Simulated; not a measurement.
**AlPH$_{4}$ClOF: molecular dynamics (part 1 of 3)**

- system: AlPH$_{4}$ClOF
- method: RKS BLYP/def2-SVP

It belongs to a series of runs on one base structure; here: dynamics from the highest image of the converged band. Figures and captions count atoms from 1; the log counts them from 0 in places.

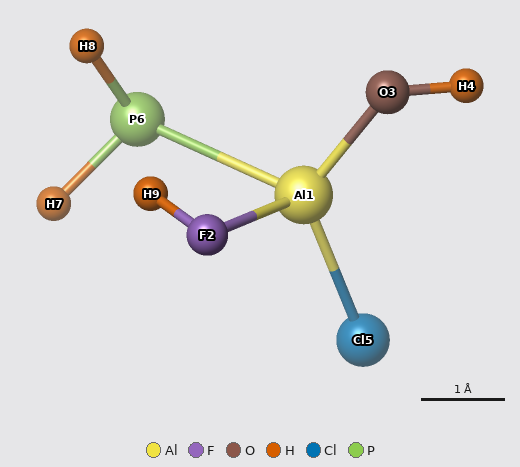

*The structure as given in the input (ball-and-stick view, seen at a tilt; atoms are numbered from 1 in the order of the input). Sticks mark near contacts.*

**Input file**
```yaml
crystal:
  periodic: [false, false, false]
  atoms:
    - { symbol: Al, position_ang: [-0.118567, 0.279975, -0.080723] }
    - { symbol: F, position_ang: [-0.436176, -0.200337, 1.737875] }
    - { symbol: O, position_ang: [1.517293, -0.118344, -0.400215] }
    - { symbol: H, position_ang: [1.83632, -0.513661, -1.2274] }
    - { symbol: Cl, position_ang: [-1.751074, -0.349119, -1.28746] }
    - { symbol: P, position_ang: [-0.348319, 2.585224, 0.701653] }
    - { symbol: H, position_ang: [-1.567445, 2.67107, 1.453136] }
    - { symbol: H, position_ang: [0.553019, 2.750845, 1.805806] }
    - { symbol: H, position_ang: [-0.470551, 0.902747, 1.771027] }
basis:
  gaussian: { orbitals: def2-SVP }
hamiltonian:
  xc: blyp
md:
  timestep: 0.5
  n_steps: 200
  ensemble: nve
  temperature: 100.0
  initial_velocities: maxwell_boltzmann
  seed: 3176
```

Run on 2 threads of Intel Xeon @ 2.50GHz (Skylake/Cascade Lake), 189 GiB of memory available, shared host.

Launched with:
```bash
dft run input.yaml --threads 2 --pin off --max-ram 3072MiB --backend cpu --events-out ev --progress --plain --runs-dir out
```

**What the program printed**
```
Engine: dft, x86_64-unknown-linux-gnu
Functional definition: BLYP
  parameter beta = 0.0042
  parameter a = 0.04918
  parameter b = 0.132
  parameter c = 0.2533
  parameter d = 0.349
  exchange = b88_x(beta = beta)
  correlation = lyp_c(a = a, b = b, c = c, d = d)
1118 factors; their error is unknown
mean field evaluation 1: about -33219.4528 eV, gradient 6.8e1 eV
mean field evaluation 2: about -33150.0342 eV, gradient 1.8e2 eV
mean field evaluation 4: about -33227.2048 eV, gradient 1.6e1 eV
mean field evaluation 8: about -33227.6831 eV, gradient 9.5e-2 eV
mean field evaluation 16: about -33227.6376 eV, gradient 5.5e-5 eV
mean field -33227.63756259 eV, -1221.0931579236 hartree, gradient 5.5e-5 eV, S^2 0.000000; 0 other end points of the search recorded, 0 dependent functions left out
the calculation of the forces begins
reference -33227.63789708 eV, -1221.0931702157 hartree; 33, 33 occupied and 69, 69 virtual orbitals, 1118 factors
md step     0: t =     0.00 fs  T =   100.0 K  F+E_penalty+E_count = -33227.63756259 eV  E_kin = 0.090482 eV  conserved = -33227.54708059 eV  (28 SCF iters)
these checks for a lower state are left out or cut short: starts, cluster_reference, orbital_swaps, neighbouring_geometries, increment
1118 factors; their error is unknown
mean field -33227.63598350 eV, -1221.0930998929 hartree, gradient 8.3e-6 eV, S^2 0.000000; 0 other end points of the search recorded, 0 dependent functions left out
the calculation of the forces begins
reference -33227.63631816 eV, -1221.0931121915 hartree; 33, 33 occupied and 69, 69 virtual orbitals, 1118 factors
md step     1: t =     0.50 fs  T =    98.3 K  F+E_penalty+E_count = -33227.63598350 eV  E_kin = 0.088933 eV  conserved = -33227.54705095 eV  (29 SCF iters)
[... from here on the SCF iterations and repeated set-up lines of each step are left out, up to the last step ...]
md step     2: t =     1.00 fs  T =    93.6 K  F+E_penalty+E_count = -33227.63164197 eV  E_kin = 0.084659 eV  conserved = -33227.54698308 eV  (28 SCF iters)
md step     3: t =     1.50 fs  T =    87.0 K  F+E_penalty+E_count = -33227.62558607 eV  E_kin = 0.078686 eV  conserved = -33227.54689985 eV  (28 SCF iters)
md step     4: t =     2.00 fs  T =    79.9 K  F+E_penalty+E_count = -33227.61911364 eV  E_kin = 0.072288 eV  conserved = -33227.54682566 eV  (28 SCF iters)
md step     5: t =     2.50 fs  T =    73.6 K  F+E_penalty+E_count = -33227.61338719 eV  E_kin = 0.066608 eV  conserved = -33227.54677889 eV  (30 SCF iters)
md step     6: t =     3.00 fs  T =    68.9 K  F+E_penalty+E_count = -33227.60914280 eV  E_kin = 0.062376 eV  conserved = -33227.54676716 eV  (31 SCF iters)
md step     7: t =     3.50 fs  T =    66.1 K  F+E_penalty+E_count = -33227.60656930 eV  E_kin = 0.059783 eV  conserved = -33227.54678600 eV  (29 SCF iters)
md step     8: t =     4.00 fs  T =    64.7 K  F+E_penalty+E_count = -33227.60537910 eV  E_kin = 0.058558 eV  conserved = -33227.54682086 eV  (29 SCF iters)
md step     9: t =     4.50 fs  T =    64.3 K  F+E_penalty+E_count = -33227.60503474 eV  E_kin = 0.058180 eV  conserved = -33227.54685447 eV  (30 SCF iters)
md step    10: t =     5.00 fs  T =    64.3 K  F+E_penalty+E_count = -33227.60502763 eV  E_kin = 0.058156 eV  conserved = -33227.54687172 eV  (31 SCF iters)
md step    11: t =     5.50 fs  T =    64.3 K  F+E_penalty+E_count = -33227.60508903 eV  E_kin = 0.058217 eV  conserved = -33227.54687176 eV  (29 SCF iters)
md step    12: t =     6.00 fs  T =    64.5 K  F+E_penalty+E_count = -33227.60520790 eV  E_kin = 0.058342 eV  conserved = -33227.54686618 eV  (29 SCF iters)
md step    13: t =     6.50 fs  T =    64.7 K  F+E_penalty+E_count = -33227.60545656 eV  E_kin = 0.058586 eV  conserved = -33227.54687090 eV  (30 SCF iters)
md step    14: t =     7.00 fs  T =    65.0 K  F+E_penalty+E_count = -33227.60574631 eV  E_kin = 0.058852 eV  conserved = -33227.54689453 eV  (31 SCF iters)
md step    15: t =     7.50 fs  T =    65.0 K  F+E_penalty+E_count = -33227.60570144 eV  E_kin = 0.058771 eV  conserved = -33227.54693013 eV  (31 SCF iters)
md step    16: t =     8.00 fs  T =    63.9 K  F+E_penalty+E_count = -33227.60477093 eV  E_kin = 0.057813 eV  conserved = -33227.54695783 eV  (30 SCF iters)
md step    17: t =     8.50 fs  T =    61.4 K  F+E_penalty+E_count = -33227.60252844 eV  E_kin = 0.055570 eV  conserved = -33227.54695798 eV  (31 SCF iters)
md step    18: t =     9.00 fs  T =    57.5 K  F+E_penalty+E_count = -33227.59897228 eV  E_kin = 0.052049 eV  conserved = -33227.54692318 eV  (30 SCF iters)
md step    19: t =     9.50 fs  T =    52.8 K  F+E_penalty+E_count = -33227.59464122 eV  E_kin = 0.047779 eV  conserved = -33227.54686244 eV  (30 SCF iters)
md step    20: t =    10.00 fs  T =    48.3 K  F+E_penalty+E_count = -33227.59047850 eV  E_kin = 0.043682 eV  conserved = -33227.54679660 eV  (30 SCF iters)
md step    21: t =    10.50 fs  T =    45.0 K  F+E_penalty+E_count = -33227.58750974 eV  E_kin = 0.040761 eV  conserved = -33227.54674918 eV  (31 SCF iters)
md step    22: t =    11.00 fs  T =    43.9 K  F+E_penalty+E_count = -33227.58647493 eV  E_kin = 0.039738 eV  conserved = -33227.54673689 eV  (31 SCF iters)
md step    23: t =    11.50 fs  T =    45.1 K  F+E_penalty+E_count = -33227.58755814 eV  E_kin = 0.040792 eV  conserved = -33227.54676616 eV  (30 SCF iters)
md step    24: t =    12.00 fs  T =    48.0 K  F+E_penalty+E_count = -33227.59029989 eV  E_kin = 0.043472 eV  conserved = -33227.54682807 eV  (31 SCF iters)
md step    25: t =    12.50 fs  T =    51.8 K  F+E_penalty+E_count = -33227.59373204 eV  E_kin = 0.046829 eV  conserved = -33227.54690273 eV  (31 SCF iters)
md step    26: t =    13.00 fs  T =    55.0 K  F+E_penalty+E_count = -33227.59669048 eV  E_kin = 0.049726 eV  conserved = -33227.54696474 eV  (30 SCF iters)
md step    27: t =    13.50 fs  T =    56.6 K  F+E_penalty+E_count = -33227.59821148 eV  E_kin = 0.051219 eV  conserved = -33227.54699257 eV  (30 SCF iters)
md step    28: t =    14.00 fs  T =    56.2 K  F+E_penalty+E_count = -33227.59786800 eV  E_kin = 0.050891 eV  conserved = -33227.54697707 eV  (30 SCF iters)
md step    29: t =    14.50 fs  T =    54.1 K  F+E_penalty+E_count = -33227.59590617 eV  E_kin = 0.048979 eV  conserved = -33227.54692699 eV  (30 SCF iters)
md step    30: t =    15.00 fs  T =    51.1 K  F+E_penalty+E_count = -33227.59310629 eV  E_kin = 0.046241 eV  conserved = -33227.54686561 eV  (30 SCF iters)
md step    31: t =    15.50 fs  T =    48.2 K  F+E_penalty+E_count = -33227.59042620 eV  E_kin = 0.043608 eV  conserved = -33227.54681793 eV  (29 SCF iters)
md step    32: t =    16.00 fs  T =    46.2 K  F+E_penalty+E_count = -33227.58861393 eV  E_kin = 0.041816 eV  conserved = -33227.54679798 eV  (28 SCF iters)
md step    33: t =    16.50 fs  T =    45.5 K  F+E_penalty+E_count = -33227.58799211 eV  E_kin = 0.041190 eV  conserved = -33227.54680242 eV  (29 SCF iters)
md step    34: t =    17.00 fs  T =    46.1 K  F+E_penalty+E_count = -33227.58850488 eV  E_kin = 0.041689 eV  conserved = -33227.54681628 eV  (29 SCF iters)
md step    35: t =    17.50 fs  T =    47.7 K  F+E_penalty+E_count = -33227.58994223 eV  E_kin = 0.043117 eV  conserved = -33227.54682504 eV  (29 SCF iters)
md step    36: t =    18.00 fs  T =    50.1 K  F+E_penalty+E_count = -33227.59216324 eV  E_kin = 0.045340 eV  conserved = -33227.54682358 eV  (28 SCF iters)
md step    37: t =    18.50 fs  T =    53.4 K  F+E_penalty+E_count = -33227.59517962 eV  E_kin = 0.048362 eV  conserved = -33227.54681728 eV  (28 SCF iters)
md step    38: t =    19.00 fs  T =    57.8 K  F+E_penalty+E_count = -33227.59907742 eV  E_kin = 0.052260 eV  conserved = -33227.54681764 eV  (28 SCF iters)
md step    39: t =    19.50 fs  T =    63.0 K  F+E_penalty+E_count = -33227.60384704 eV  E_kin = 0.057014 eV  conserved = -33227.54683317 eV  (30 SCF iters)
md step    40: t =    20.00 fs  T =    68.9 K  F+E_penalty+E_count = -33227.60923523 eV  E_kin = 0.062367 eV  conserved = -33227.54686778 eV  (28 SCF iters)
md step    41: t =    20.50 fs  T =    74.9 K  F+E_penalty+E_count = -33227.61468972 eV  E_kin = 0.067774 eV  conserved = -33227.54691618 eV  (28 SCF iters)
md step    42: t =    21.00 fs  T =    80.1 K  F+E_penalty+E_count = -33227.61944403 eV  E_kin = 0.072479 eV  conserved = -33227.54696500 eV  (28 SCF iters)
md step    43: t =    21.50 fs  T =    83.7 K  F+E_penalty+E_count = -33227.62273093 eV  E_kin = 0.075735 eV  conserved = -33227.54699599 eV  (28 SCF iters)
md step    44: t =    22.00 fs  T =    85.2 K  F+E_penalty+E_count = -33227.62407145 eV  E_kin = 0.077080 eV  conserved = -33227.54699190 eV  (28 SCF iters)
md step    45: t =    22.50 fs  T =    84.7 K  F+E_penalty+E_count = -33227.62354189 eV  E_kin = 0.076597 eV  conserved = -33227.54694465 eV  (30 SCF iters)
md step    46: t =    23.00 fs  T =    82.9 K  F+E_penalty+E_count = -33227.62189336 eV  E_kin = 0.075031 eV  conserved = -33227.54686206 eV  (30 SCF iters)
md step    47: t =    23.50 fs  T =    81.4 K  F+E_penalty+E_count = -33227.62042269 eV  E_kin = 0.073654 eV  conserved = -33227.54676832 eV  (30 SCF iters)
md step    48: t =    24.00 fs  T =    81.7 K  F+E_penalty+E_count = -33227.62059271 eV  E_kin = 0.073897 eV  conserved = -33227.54669522 eV  (28 SCF iters)
md step    49: t =    24.50 fs  T =    85.0 K  F+E_penalty+E_count = -33227.62354251 eV  E_kin = 0.076876 eV  conserved = -33227.54666660 eV  (28 SCF iters)
md step    50: t =    25.00 fs  T =    91.8 K  F+E_penalty+E_count = -33227.62972294 eV  E_kin = 0.083037 eV  conserved = -33227.54668579 eV  (29 SCF iters)
md step    51: t =    25.50 fs  T =   101.8 K  F+E_penalty+E_count = -33227.63884399 eV  E_kin = 0.092109 eV  conserved = -33227.54673532 eV  (29 SCF iters)
md step    52: t =    26.00 fs  T =   114.2 K  F+E_penalty+E_count = -33227.65014139 eV  E_kin = 0.103353 eV  conserved = -33227.54678808 eV  (30 SCF iters)
md step    53: t =    26.50 fs  T =   128.2 K  F+E_penalty+E_count = -33227.66279327 eV  E_kin = 0.115971 eV  conserved = -33227.54682201 eV  (29 SCF iters)
md step    54: t =    27.00 fs  T =   143.1 K  F+E_penalty+E_count = -33227.67626546 eV  E_kin = 0.129437 eV  conserved = -33227.54682879 eV  (30 SCF iters)
md step    55: t =    27.50 fs  T =   158.7 K  F+E_penalty+E_count = -33227.69044984 eV  E_kin = 0.143636 eV  conserved = -33227.54681351 eV  (29 SCF iters)
md step    56: t =    28.00 fs  T =   175.5 K  F+E_penalty+E_count = -33227.70559266 eV  E_kin = 0.158804 eV  conserved = -33227.54678860 eV  (28 SCF iters)
md step    57: t =    28.50 fs  T =   193.8 K  F+E_penalty+E_count = -33227.72210111 eV  E_kin = 0.175333 eV  conserved = -33227.54676798 eV  (28 SCF iters)
md step    58: t =    29.00 fs  T =   213.9 K  F+E_penalty+E_count = -33227.74033156 eV  E_kin = 0.193571 eV  conserved = -33227.54676069 eV  (30 SCF iters)
md step    59: t =    29.50 fs  T =   236.2 K  F+E_penalty+E_count = -33227.76044601 eV  E_kin = 0.213676 eV  conserved = -33227.54677025 eV  (30 SCF iters)
md step    60: t =    30.00 fs  T =   260.4 K  F+E_penalty+E_count = -33227.78236804 eV  E_kin = 0.235575 eV  conserved = -33227.54679330 eV  (28 SCF iters)
md step    61: t =    30.50 fs  T =   286.3 K  F+E_penalty+E_count = -33227.80583807 eV  E_kin = 0.259014 eV  conserved = -33227.54682451 eV  (29 SCF iters)
md step    62: t =    31.00 fs  T =   313.5 K  F+E_penalty+E_count = -33227.83051040 eV  E_kin = 0.283650 eV  conserved = -33227.54686036 eV  (29 SCF iters)
md step    63: t =    31.50 fs  T =   341.6 K  F+E_penalty+E_count = -33227.85601252 eV  E_kin = 0.309106 eV  conserved = -33227.54690627 eV  (29 SCF iters)
md step    64: t =    32.00 fs  T =   370.1 K  F+E_penalty+E_count = -33227.88187547 eV  E_kin = 0.334899 eV  conserved = -33227.54697657 eV  (29 SCF iters)
md step    65: t =    32.50 fs  T =   398.1 K  F+E_penalty+E_count = -33227.90732220 eV  E_kin = 0.360234 eV  conserved = -33227.54708827 eV  (29 SCF iters)
md step    66: t =    33.00 fs  T =   424.1 K  F+E_penalty+E_count = -33227.93102235 eV  E_kin = 0.383778 eV  conserved = -33227.54724463 eV  (26 SCF iters)
md step    67: t =    33.50 fs  T =   446.1 K  F+E_penalty+E_count = -33227.95105353 eV  E_kin = 0.403633 eV  conserved = -33227.54742030 eV  (26 SCF iters)
md step    68: t =    34.00 fs  T =   461.7 K  F+E_penalty+E_count = -33227.96529452 eV  E_kin = 0.417737 eV  conserved = -33227.54755749 eV  (26 SCF iters)
md step    69: t =    34.50 fs  T =   469.4 K  F+E_penalty+E_count = -33227.97228426 eV  E_kin = 0.424700 eV  conserved = -33227.54758455 eV  (26 SCF iters)
md step    70: t =    35.00 fs  T =   469.5 K  F+E_penalty+E_count = -33227.97226789 eV  E_kin = 0.424818 eV  conserved = -33227.54744961 eV  (26 SCF iters)
md step    71: t =    35.50 fs  T =   465.0 K  F+E_penalty+E_count = -33227.96791939 eV  E_kin = 0.420763 eV  conserved = -33227.54715601 eV  (26 SCF iters)
md step    72: t =    36.00 fs  T =   461.4 K  F+E_penalty+E_count = -33227.96421860 eV  E_kin = 0.417439 eV  conserved = -33227.54677972 eV  (27 SCF iters)
md step    73: t =    36.50 fs  T =   465.1 K  F+E_penalty+E_count = -33227.96725026 eV  E_kin = 0.420799 eV  conserved = -33227.54645123 eV  (27 SCF iters)
md step    74: t =    37.00 fs  T =   481.8 K  F+E_penalty+E_count = -33227.98222228 eV  E_kin = 0.435921 eV  conserved = -33227.54630096 eV  (27 SCF iters)
md step    75: t =    37.50 fs  T =   514.0 K  F+E_penalty+E_count = -33228.01151589 eV  E_kin = 0.465122 eV  conserved = -33227.54639409 eV  (27 SCF iters)
md step    76: t =    38.00 fs  T =   560.3 K  F+E_penalty+E_count = -33228.05370880 eV  E_kin = 0.507009 eV  conserved = -33227.54669975 eV  (27 SCF iters)
md step    77: t =    38.50 fs  T =   615.5 K  F+E_penalty+E_count = -33228.10404429 eV  E_kin = 0.556935 eV  conserved = -33227.54710943 eV  (26 SCF iters)
md step    78: t =    39.00 fs  T =   672.6 K  F+E_penalty+E_count = -33228.15606674 eV  E_kin = 0.608573 eV  conserved = -33227.54749376 eV  (26 SCF iters)
md step    79: t =    39.50 fs  T =   724.8 K  F+E_penalty+E_count = -33228.20360263 eV  E_kin = 0.655847 eV  conserved = -33227.54775568 eV  (27 SCF iters)
md step    80: t =    40.00 fs  T =   767.5 K  F+E_penalty+E_count = -33228.24228281 eV  E_kin = 0.694425 eV  conserved = -33227.54785795 eV  (26 SCF iters)
md step    81: t =    40.50 fs  T =   798.4 K  F+E_penalty+E_count = -33228.27018705 eV  E_kin = 0.722371 eV  conserved = -33227.54781649 eV  (28 SCF iters)
md step    82: t =    41.00 fs  T =   817.8 K  F+E_penalty+E_count = -33228.28764844 eV  E_kin = 0.739966 eV  conserved = -33227.54768248 eV  (26 SCF iters)
md step    83: t =    41.50 fs  T =   827.8 K  F+E_penalty+E_count = -33228.29651227 eV  E_kin = 0.748999 eV  conserved = -33227.54751339 eV  (26 SCF iters)
md step    84: t =    42.00 fs  T =   831.0 K  F+E_penalty+E_count = -33228.29926647 eV  E_kin = 0.751916 eV  conserved = -33227.54735038 eV  (26 SCF iters)
md step    85: t =    42.50 fs  T =   830.2 K  F+E_penalty+E_count = -33228.29840174 eV  E_kin = 0.751196 eV  conserved = -33227.54720604 eV  (27 SCF iters)
md step    86: t =    43.00 fs  T =   827.9 K  F+E_penalty+E_count = -33228.29618445 eV  E_kin = 0.749112 eV  conserved = -33227.54707203 eV  (27 SCF iters)
md step    87: t =    43.50 fs  T =   826.5 K  F+E_penalty+E_count = -33228.29476250 eV  E_kin = 0.747829 eV  conserved = -33227.54693345 eV  (26 SCF iters)
md step    88: t =    44.00 fs  T =   828.4 K  F+E_penalty+E_count = -33228.29636373 eV  E_kin = 0.749577 eV  conserved = -33227.54678721 eV  (26 SCF iters)
```
